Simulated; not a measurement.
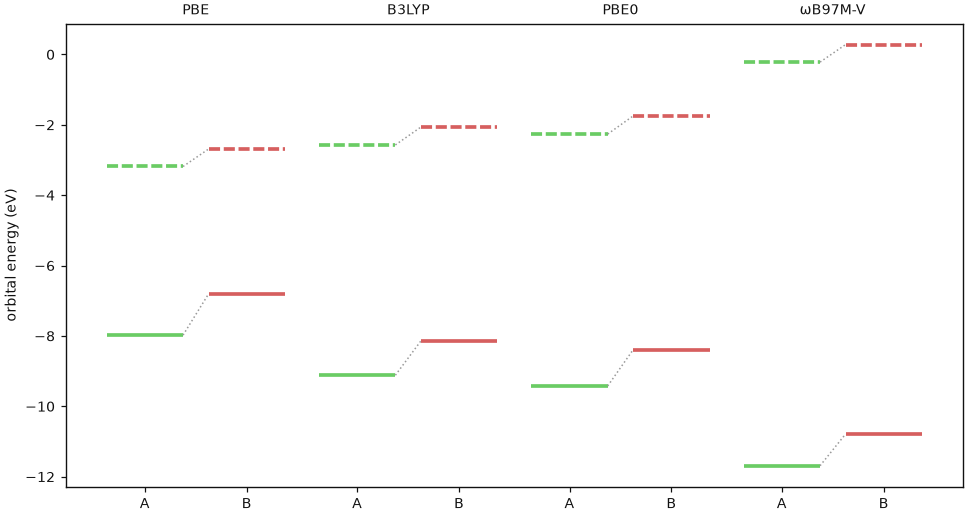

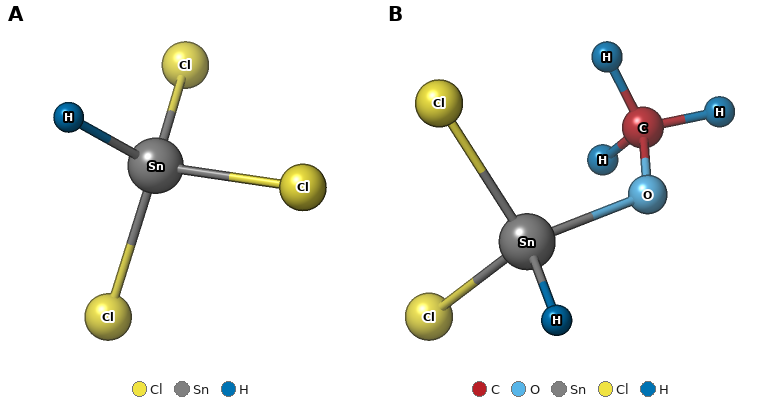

One change: A, SnHCl₃ (SMILES [Cl][SnH]([Cl])[Cl]), becomes B, CH₄Cl₂OSn (SMILES C[O][SnH]([Cl])[Cl]). Cl on Sn is replaced by CH₃O (bound through O). HOMO (solid) and LUMO (dashed) computed in def2-TZVPP at PBE0-D4/def2-TZVP geometries, both minima by their frequencies, gas phase. Empty levels above zero depend strongly on the basis.

Question: What does the change do to HOMO and LUMO?

Answer: PBE: the HOMO rises by 1.17 eV, the LUMO rises by 0.50 eV, and the separation goes from 4.79 to 4.12 eV. B3LYP: the HOMO rises by 0.97 eV, the LUMO rises by 0.51 eV, and the separation goes from 6.54 to 6.08 eV. PBE0: the HOMO rises by 1.03 eV, the LUMO rises by 0.52 eV, and the separation goes from 7.16 to 6.64 eV. ωB97M-V: the HOMO rises by 0.90 eV, the LUMO rises by 0.50 eV, and the separation goes from 11.47 to 11.07 eV.

Question: Do the functionals agree on the effect?

Answer: They agree on the direction for both levels; the HOMO shift lies between 0.90 and 1.17 eV and the LUMO shift between 0.50 and 0.52 eV, while the separations themselves differ by up to 7.0 eV between functionals.

Note: core potentials past krypton; spin-orbit coupling is left out, and with Sn it can shift these values; one conformer of each flexible molecule.
